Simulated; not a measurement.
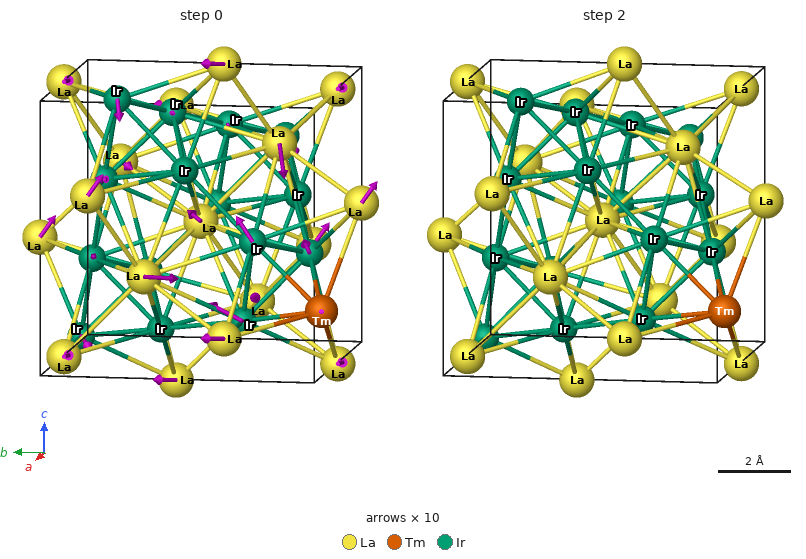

The structure of a defect cell of composition La$_{8}$TmIr$_{15}$ before (left) and after (right) a relaxation, at one scale. The purple arrows give the displacements, 10 times their true length.

The picture is a ball-and-stick view of the cell of the calculation, seen from a free direction.

Atoms near the defect were shaken at random by about 0.03 Å in each direction, so part of the fall in energy undoes that.

Computed with DFT PBE, scalar-relativistic, plane waves, PAW.

Input file:
```yaml
crystal:
  lattice:
    - [0.0, 0.0, 7.738560604]
    - [7.738560604, 0.0, 0.0]
    - [0.0, 7.738560604, 0.0]
  atoms:
    - { symbol: La, position: [0.75, 0.75, 0.75] }
    - { symbol: La, position: [0.749986503, 0.2500029069, 0.2544109375] }
    - { symbol: La, position: [0.2499740903, 0.2567471706, 0.7512386169] }
    - { symbol: La, position: [0.2515864237, 0.7518437212, 0.2541298561] }
    - { symbol: La, position: [0.5, 0.5, 0.5] }
    - { symbol: La, position: [0.5029396914, 9.4597e-06, -0.0050643335] }
    - { symbol: La, position: [-0.0004938177, 0.0012355178, 0.5040382177] }
    - { symbol: La, position: [0.0041994071, 0.5028015919, -0.0021833808] }
    - { symbol: Tm, position: [0.1240854958, 0.1256963383, 0.1258279942], spin: 2.0 }
    - { symbol: Ir, position: [0.125, 0.625, 0.625] }
    - { symbol: Ir, position: [0.625, 0.625, 0.125] }
    - { symbol: Ir, position: [0.625, 0.125, 0.625] }
    - { symbol: Ir, position: [0.3757103069, 0.1251740158, 0.3757491113] }
    - { symbol: Ir, position: [0.375, 0.625, 0.875] }
    - { symbol: Ir, position: [0.875, 0.625, 0.375] }
    - { symbol: Ir, position: [0.8798531716, 0.1244486433, 0.8783088193] }
    - { symbol: Ir, position: [0.3707464804, 0.3703041497, 0.1204112788] }
    - { symbol: Ir, position: [0.375, 0.875, 0.625] }
    - { symbol: Ir, position: [0.8788814341, 0.8711419482, 0.1300110545] }
    - { symbol: Ir, position: [0.875, 0.375, 0.625] }
    - { symbol: Ir, position: [0.128628002, 0.3755890335, 0.3721166868] }
    - { symbol: Ir, position: [0.1272958134, 0.8703101339, 0.8784907934] }
    - { symbol: Ir, position: [0.625, 0.875, 0.375] }
    - { symbol: Ir, position: [0.625, 0.375, 0.875] }
basis:
  ecutwfc: 420
  xc_grid: 2
kpoints:
  mp_grid: { grid: [3, 3, 3], shift: [0.0, 0.0, 0.0] }
hamiltonian:
  xc: pbe
scf:
  occupations: { method: gaussian, width: 0.05 }
  lower_state_search: "off"
output:
  forces: true
  stress: false
  eigenvalues: true
  populations: true
  hubbard: { sites: [{ species: Tm, l: f }] }
  write_density: true
  write_potential: true
  elf: true
  volumetric_format: npy
magnetization:
  spin_polarized: true
relax:
  adjacent_minimum: "off"
  f_tol: 0.03
  max_steps: 40
checkpoint:
  read: start.run
  write: ck
  compress: false
  write_wavefunctions: false
  write_every: 100000
```

Run as
```bash
dft run input.yaml --threads 8 --pin off --max-ram 14336MiB --backend cpu --events-out ev --progress --plain --runs-dir out
```

Describe what moved and what it gained.

The run was cut off at its time limit before the relaxation converged, so the last structure is only a point on the way. After 2 geometry steps the energy has fallen by 0.518 eV per cell of the calculation. Largest force component: 1.1 eV/Å at the start, 0.097 eV/Å at the end. The atom that moves furthest is Ir17 (0.13 Å along [3 3 2]). Largest moves by element: Ir 0.13 Å, La 0.11 Å, Tm 0.01 Å. The cell stays as it was. Near-neighbour distances that change, for instance: La3–Ir17 3.132 → 3.318 Å, La4–Ir17 3.262 → 3.092 Å, La2–Ir17 3.249 → 3.093 Å, La3–La8 3.299 → 3.452 Å.

Limits of the set-up: the periodic images lie only 7.7 Å apart, so the values are limited by the cell's size; 4f states are treated without a Hubbard U.

Time and hardware: the PBE relaxation behind this (24 atoms in its input) was stopped at its time limit after 33 min of wall time on 8 threads of Intel Xeon Platinum 8488C (Sapphire Rapids), with a peak memory of 9.5 GiB. The host was shared, so the time is rough. The program was a development build.
